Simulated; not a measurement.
**Band-structure calculation, with input and output: Bi₂B₃Br**

Bi₂B₃Br (P4/mmm, 6 atoms in the cell), computed with DFT PBE, scalar-relativistic, plane waves, PAW, no spin polarisation.

The structure was made by a generator, so it may or may not be a known phase. Figures and captions count atoms from 1; the log counts them from 0 in places.

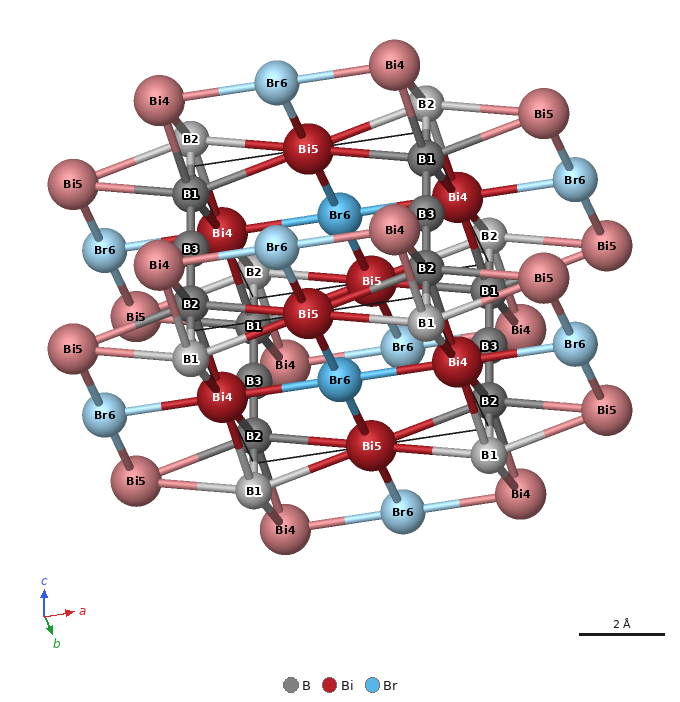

The structure as given in the input (ball-and-stick view of the cell of the calculation, seen at an oblique angle; neighbours outside the cell are drawn fainter; atoms are numbered from 1 in the order of the input).

### Results in brief

```tsv
quantity	value
outcome	converged
space group (tolerance 0.01 Å)	P4/mmm (123)
electrons treated	46
free energy	−28040.2844 eV
Fermi energy	5.960 eV
gap on the k-point mesh	none (metallic)
pressure	−0.01 GPa
largest force (length of the vector)	0.005 eV/Å
hardware	1 thread of Arm Neoverse V2, 24 GiB of memory available, shared host
wall time	1.8 min
peak memory	0.72 GiB
```

### Notes

Spin–orbit coupling is left out, which matters for Bi.

### The input
```yaml
crystal:
  lattice:
    - [5.7486135162, 0.0, 0.0]
    - [0.0, 5.7486135162, 0.0]
    - [0.0, 0.0, 4.6952674226]
  atoms:
    - { symbol: B, position: [0.0, 0.0, 0.8338054194] }
    - { symbol: B, position: [0.0, 0.0, 0.1661945806] }
    - { symbol: B, position: [0.0, 0.0, 0.5] }
    - { symbol: Bi, position: [0.0, 0.5, 0.0] }
    - { symbol: Bi, position: [0.5, 0.0, 0.0] }
    - { symbol: Br, position: [0.5, 0.5, 0.0] }
basis:
  ecutwfc: 420
kpoints:
  mp_grid: { grid: [8, 8, 8] }
  band_path:
    path:
      - [[0.0, 0.0, 0.0], [0.0, 0.5, 0.0], [0.5, 0.5, 0.0], [0.0, 0.0, 0.0], [0.0, 0.0, 0.5], [0.0, 0.5, 0.5], [0.5, 0.5, 0.5], [0.0, 0.0, 0.5]]
      - [[0.0, 0.5, 0.0], [0.0, 0.5, 0.5]]
      - [[0.5, 0.5, 0.0], [0.5, 0.5, 0.5]]
    npoints: 14
hamiltonian:
  xc: pbe
scf:
  occupations: { method: gaussian, width: 0.1 }
  n_extra_bands: 15
output:
  forces: true
  stress: true
  eigenvalues: true
  populations: true
  dos: { projected: true, de: 0.02, nscf_kmesh: { grid: [10, 10, 10] } }
  bader: true
  write_density: true
  write_potential: true
  elf: true
  volumetric_format: npy
```

Launched with:
```bash
dft run input.yaml --threads 1 --pin off --max-ram 2560MiB --backend cpu --events-out ev --progress --plain --runs-dir out
```

### Output
```
scf.n_extra_bands = 15 over 23 filled bands (N_el = 46.0): the run solves 38 bands
Engine: dft, aarch64-unknown-linux-gnu
Pseudopotentials: kind: paw
Pseudopotential: B, paw, valence charge 3, recommended cutoff 420 eV (normal), B.paw
Pseudopotential: Bi, paw, valence charge 15, recommended cutoff 420 eV (normal), Bi.paw
Pseudopotential: Br, paw, valence charge 7, recommended cutoff 420 eV (normal), Br.paw
Functional definition: PBE
  parameter kappa = 0.804
  parameter beta = 0.06672455060314922
  exchange = pbe_x(kappa = kappa, mu = beta*pi^2/3)
  correlation = pbe_c(beta = beta)
Crystal: 6 atoms, lattice volume = 155.162 Å³
Basis set: ecut = 420 eV, 3075 PW (Γ), exchange–correlation on 80×80×64 points (8 copies of the dense FFT grid, shifted against one another)
Bands: 38, of which v1, the nominal top of the filled ones, is band 23 counted from 1 (22 counted from 0)
Symmetry: 16 space group operations
Space group: P4/mmm (ITA 123), of the structure as read, at distance tolerance 5.4e-5 Å
k-points: 75 of 512
Non-local potential: B, projectors of the file, l = 0: 2, l = 1: 2, l = 2: 1
Non-local potential: Bi, projectors of the file, l = 0: 2, l = 1: 2, l = 2: 2, l = 3: 2
Non-local potential: Br, projectors of the file, l = 0: 2, l = 1: 2, l = 2: 2
PAW form: soft (Blöchl's): semilocal exchange-correlation on the pseudo side does not see the compensation charge
PAW one-centre angular grid: B, 110 points (default); XC on 64 Gauss nodes
PAW one-centre angular grid: Bi, 590 points (default); XC on 64 Gauss nodes
PAW one-centre angular grid: Br, 110 points (default); XC on 64 Gauss nodes
Initial density: superposition of atomic densities (neutral atoms: chi_scale 0, normalization atom), corrected by the library's trained network
Initial wavefunctions: pseudopotential atomic-orbital guess
Functional: x = pbe(κ = 0.804, μ = 0.2195149727645171), c = pbe(β = 0.06672455060314922)
SCF iter   1: F=—  HF=-28040.322155 eV  |F-HF|=—  |Δ(HF+E_count)|=         —  Δρ=6.22e-3  dr2=1.90e-1  ethr=1.77e-3  ⟨swp⟩=6.8  Hψ=14211  notcnv=0  defer=185
preconditioner: auto → LDOS  [metal: Δε(μ)=0.006 eV  Ē_g=10.460 eV  σ=0.100 eV  W_gap=0.03  n_scr=30 (ndim 8)  ℏωp=14.6 eV  f_vac=0.080  D(μ)=3.13/eV (n_scr^D=18)  β→1.0]
SCF iter   2: F=—  HF=-28040.290227 eV  |F-HF|=—  |Δ(HF+E_count)|=   3.19e-2  Δρ=2.79e-3  dr2=2.57e-2  ethr=4.14e-4  ⟨swp⟩=2.1  Hψ=4449  notcnv=0  defer=591
SCF iter   3: F=—  HF=-28040.284686 eV  |F-HF|=—  |Δ(HF+E_count)|=   5.54e-3  Δρ=5.82e-4  dr2=1.11e-3  ethr=5.58e-5  ⟨swp⟩=2.0  Hψ=3006  notcnv=0  defer=591
SCF iter   4: F=—  HF=-28040.284469 eV  |F-HF|=—  |Δ(HF+E_count)|=   2.17e-4  Δρ=1.47e-4  dr2=4.45e-5  ethr=2.41e-6  ⟨swp⟩=2.0  Hψ=3123  notcnv=0  defer=590
SCF iter   5: F=—  HF=-28040.284405 eV  |F-HF|=—  |Δ(HF+E_count)|=   6.43e-5  Δρ=3.36e-5  dr2=2.74e-6  ethr=9.68e-8  ⟨swp⟩=2.2  Hψ=3474  notcnv=0  defer=589
SCF iter   6: F=—  HF=-28040.284406 eV  |F-HF|=—  |Δ(HF+E_count)|=   6.08e-7  Δρ=1.40e-5  dr2=3.01e-7  ethr=5.95e-9  ⟨swp⟩=2.0  Hψ=4000  notcnv=0  defer=589
SCF iter   7: F=-28040.284406 eV  HF=-28040.284406 eV  |F-HF|=1.46e-11  |Δ(HF+E_count)|=   1.30e-8  Δρ=2.55e-6  dr2=1.11e-8  ethr=2.17e-10  ⟨swp⟩=18.4  Hψ=26207  notcnv=0
SCF 1 converged in 7 iterations: F = -28040.284406 eV  dr2 = 1.11e-8
  greatest PAW one-centre occupation: 0.989 electrons in one spin orbital (limit 2), on the Bi atom at site 4 (counted from 0), in its partial waves of l = 2
NSCF: frozen V_eff on 129 k-points
NSCF: frozen V_eff on 126 k-points
SCF converged after 7 iterations
Free energy (F): -28040.284406 eV
Harris-Foulkes:  -28040.284406 eV  (|F-HF|=1.46e-11)
Internal energy: -28040.270094 eV  (E = F + TS)
E sigma→0 (E₀):  -28040.277250 eV
Entropy (-TS):   -0.014311 eV (-2.385 meV/atom)
Fermi energy:    5.960433 eV
--- Per-component energies (eV) ---
  E_band       = -355.321659
  E_kinetic    = 868.644525
  E_local      = -4125.817078  (includes V_loc(G=0)·N_el)
  E_nonlocal   = 1231.162283
  E_hartree    = 1380.112437
  E_xc         = -657.442413
  E_vxc        = -497.980347  (∫ρ·V_xc dr)
  E_paw        = -23808.353490  (= ΣΔE_a)
  E_vpaw       = -591.561553  (= ΣTr[D̂ρ^β])
  E_aug_tail   = -0.000883  (compensation charges beyond the density's cutoff)
  E_ewald      = -2928.575474
  E_smearing   = -0.014311  (= −TS)
  E_closure    = 0.000000  (closes the sum)
  Σ components = -28040.284406   (vs F -28040.284406, Δ=0.00e0)
--- Forces (eV/Å), atoms counted from 1 ---
  atom   1  B      0.00000000     0.00000000     0.00464168
  atom   2  B      0.00000000     0.00000000    -0.00464168
  atom   3  B     -0.00000000    -0.00000000     0.00000000
  atom   4  Bi     0.00000000     0.00000000     0.00000000
  atom   5  Bi     0.00000000    -0.00000000     0.00000000
  atom   6  Br     0.00000000     0.00000000     0.00000000
  max |Σ_I F_I| component: 8.67e-19 eV/Å
--- Stress (GPa, compression-positive) ---
       -0.016372       0.000000       0.000000
        0.000000      -0.016372       0.000000
        0.000000       0.000000      -0.005633
  P = ⅓ Tr σ = -0.0128 GPa (-0.128 kbar)
--- Band table (eV; the first three rows and the last of 75) ---
  k-point 0: bands = ["-17.5710", "-17.5191", "-17.5121", "-17.4718", "-17.3692", "-17.3692", "-17.2827", "-17.2804", "-17.2804", "-17.2583", "-10.9027", "-5.5297", "-4.6021", "-2.1170", "-0.6880", "-0.6880", "0.2561", "0.4654", "1.8174", "2.2061", "2.2061", "6.7172", "6.8501", "8.1988", "8.1988", "9.2960", "9.2960", "9.3407", "9.5602", "9.5602", "9.8113", "11.4762", "11.4762", "12.2677", "13.4850", "13.4850", "14.2353", "15.3462"]
  k-point 1: bands = ["-17.5709", "-17.5191", "-17.5121", "-17.4718", "-17.3694", "-17.3694", "-17.2822", "-17.2806", "-17.2806", "-17.2577", "-10.8989", "-5.4952", "-4.5869", "-2.1249", "-0.6738", "-0.6738", "-0.3434", "1.0974", "1.7514", "2.2758", "2.2758", "6.4292", "6.5727", "7.3698", "7.3698", "9.5257", "9.5257", "9.8326", "9.8668", "10.0664", "10.0664", "11.8052", "11.8052", "12.8504", "12.9381", "12.9381", "14.2584", "15.7676"]
  k-point 2: bands = ["-17.5707", "-17.5190", "-17.5120", "-17.4718", "-17.3698", "-17.3698", "-17.2810", "-17.2810", "-17.2808", "-17.2562", "-10.8895", "-5.4061", "-4.5496", "-2.1696", "-0.8819", "-0.6395", "-0.6395", "1.4814", "1.8593", "2.4722", "2.4722", "5.8616", "6.0869", "6.2971", "6.2971", "9.5952", "9.5952", "10.0145", "10.6361", "10.6361", "10.9309", "12.1360", "12.1360", "12.9222", "12.9222", "13.9994", "14.2741", "14.7511"]
  k-point 74: bands = ["-17.5307", "-17.5307", "-17.4959", "-17.4959", "-17.3755", "-17.3655", "-17.2869", "-17.2769", "-17.2638", "-17.2638", "-10.8230", "-5.3799", "-5.3799", "-3.1340", "-2.1778", "1.5747", "2.2435", "2.2435", "2.4575", "3.3441", "3.3441", "5.2031", "5.8289", "5.8289", "6.0232", "6.1525", "6.9684", "7.4671", "7.4671", "11.2930", "12.0196", "13.3505", "14.0087", "14.0087", "14.5982", "14.5982", "14.8038", "15.8355"]
--- Löwdin populations: 6 sites ---
  site symbol       q [e]
     0      B      3.3864
     1      B      3.3864
     2      B      3.0643
     3     Bi     14.4430
     4     Bi     14.4430
     5     Br      7.0891
  spilling = 0.004085 (of n_electrons = 46.000000)
--- Bader charges: 6 sites ---
  site symbol  charge [e]  shift [e]
     0      B     -0.2555     0.0002
     1      B     -0.2555     0.0002
     2      B     -0.2649     0.0004
     3     Bi      0.6505     0.0000
     4     Bi      0.6505     0.0000
     5     Br     -0.5251     0.0000
  estimated error of the sums over rays = 3.3e-4 e
```

### File bader_charges.tsv
```
# site	symbol	x_ang	y_ang	z_ang	partial_charge_e	electrons	volume_ang3	relative_density_drop	shared_charge_e	partial_wave_shift_e
# quadrature_error_electrons = 3.3e-4
0	B	0.0000	0.0000	3.9149	-0.25547	5.25547	13.67	-	-0.25547	0.00018
1	B	0.0000	0.0000	0.7803	-0.25548	5.25548	13.66	-	-0.25548	0.00018
2	B	0.0000	0.0000	2.3476	-0.26495	5.26495	19.75	-	-0.26495	0.00036
3	Bi	0.0000	2.8743	0.0000	0.65051	82.34949	36.40	-	0.65051	0.00000
4	Bi	2.8743	0.0000	0.0000	0.65051	82.34949	36.41	-	0.65051	0.00000
5	Br	2.8743	2.8743	0.0000	-0.52513	35.52513	34.81	-	-0.52513	0.00000
```

### File populations.tsv
```
# site	symbol	l	j	q
# orbitals = lowdin
# n_electrons = 46.000000
# spilling = 0.004085
0	B	0_2S	-	0.818194
0	B	1_2P	-	2.568160
1	B	0_2S	-	0.818194
1	B	1_2P	-	2.568160
2	B	0_2S	-	0.844971
2	B	1_2P	-	2.219360
3	Bi	0_6S	-	1.955618
3	Bi	1_6P	-	2.489269
3	Bi	2_5D	-	9.998084
4	Bi	0_6S	-	1.955618
4	Bi	1_6P	-	2.489269
4	Bi	2_5D	-	9.998084
5	Br	0_4S	-	1.900500
5	Br	1_4P	-	5.188603
```

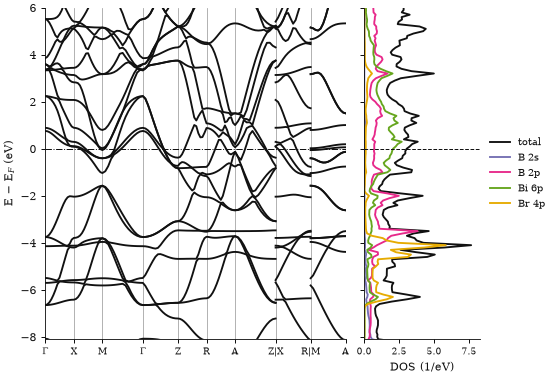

Band structure along Γ–X–M–Γ–Z–R–A–Z|X–R|M–A and density of states (projected on Löwdin-orthogonalised atomic shells), with energies from the Fermi level. Bands cross the Fermi level: a metal at this level of theory.

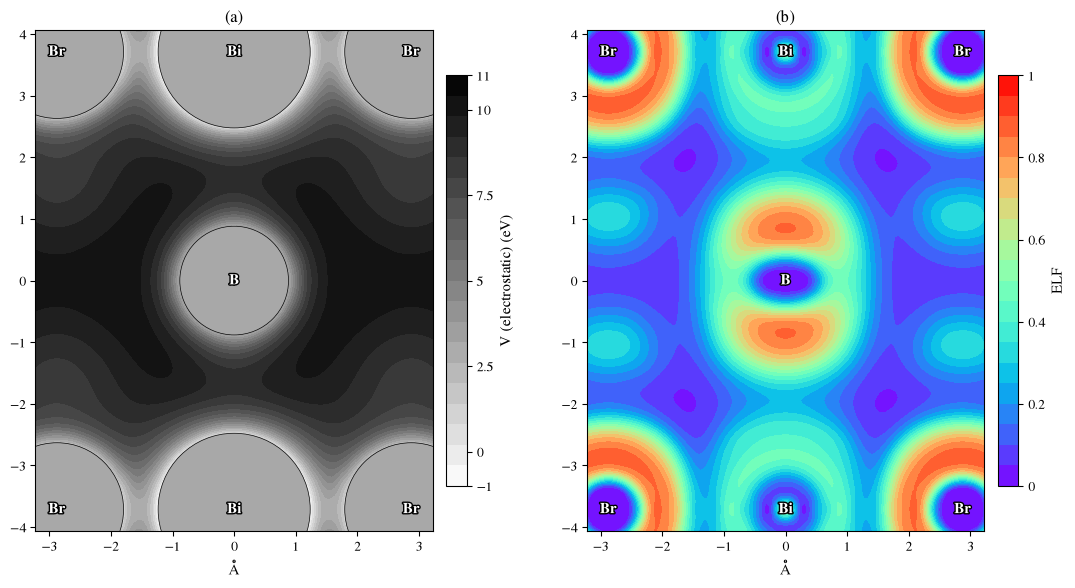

(a) electrostatic potential (local pseudopotential plus Hartree) felt by an electron; (b) ELF on the (101) plane of the conventional cell. Grey discs, where drawn, cover atomic cores. Atoms in the plane: B, Bi and Br. Bi–Br (2.87 Å): the ELF peaks at about 0.85 in the valence shell of Br, 0.8 Å from its nucleus, and drops to about 0.25 between the two atoms; no shared pair; the contact is polar. The strong features right at Bi lie inside the PAW spheres (semicore, d or f shells) and say nothing about bonding. Outside the cores the potential energy rises away from the atoms and is highest about 2.0 Å from the nearest atoms; outside the discs it spans about 11 eV, and its zero is arbitrary. In a PAW calculation such maps are meaningful between the atoms, not at the nuclei.

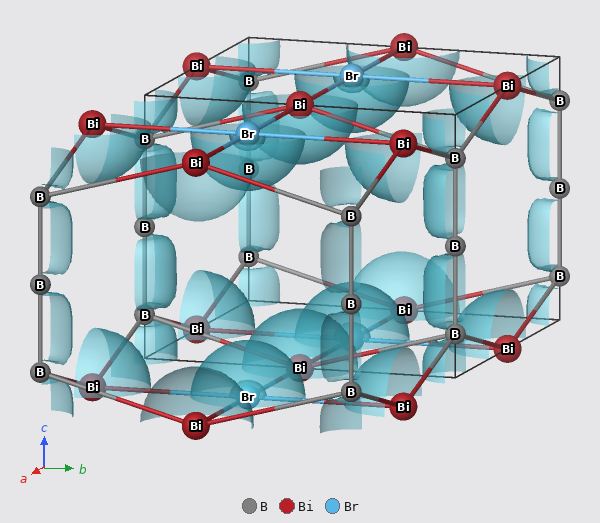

Isosurface of the valence electron density at 0.6 e/Å³ (cyan), seen slightly off an axis. Sticks mark near contacts. The outline is the cell set on symmetry axes. At this value the density breaks into separate islands; it holds about 60 % of the electrons treated as valence (semicore included). It is pinched off along the Bi–Br (2.87 Å) and Bi–B (2.98 Å) contacts. On the grid the lowest density along these lines, outside the cores, is 1.2 e/Å³ (B–B, 1.56 Å), 0.28 e/Å³ (Bi–Br, 2.87 Å) and 0.18 e/Å³ (Bi–B, 2.98 Å).

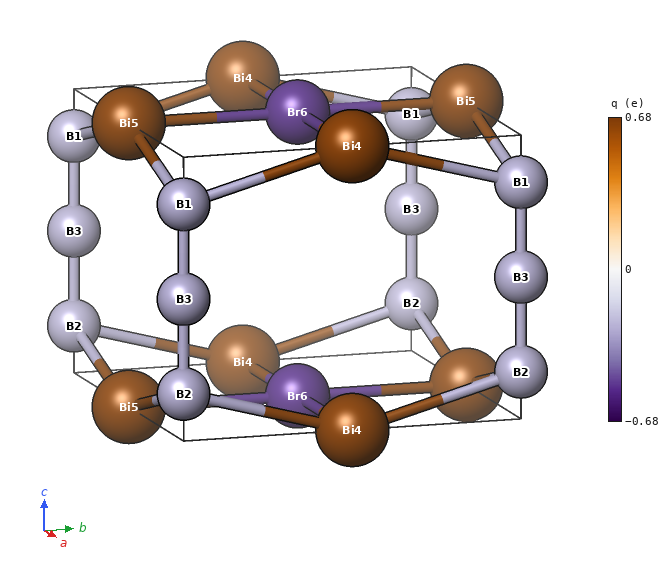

Bader charges, as the colour of each atom (ball-and-stick view of the cell of the calculation, seen slightly off an axis; atoms are numbered from 1 in the order of the input). By element: B −0.27 to −0.26, Bi +0.65 and Br −0.53 e.
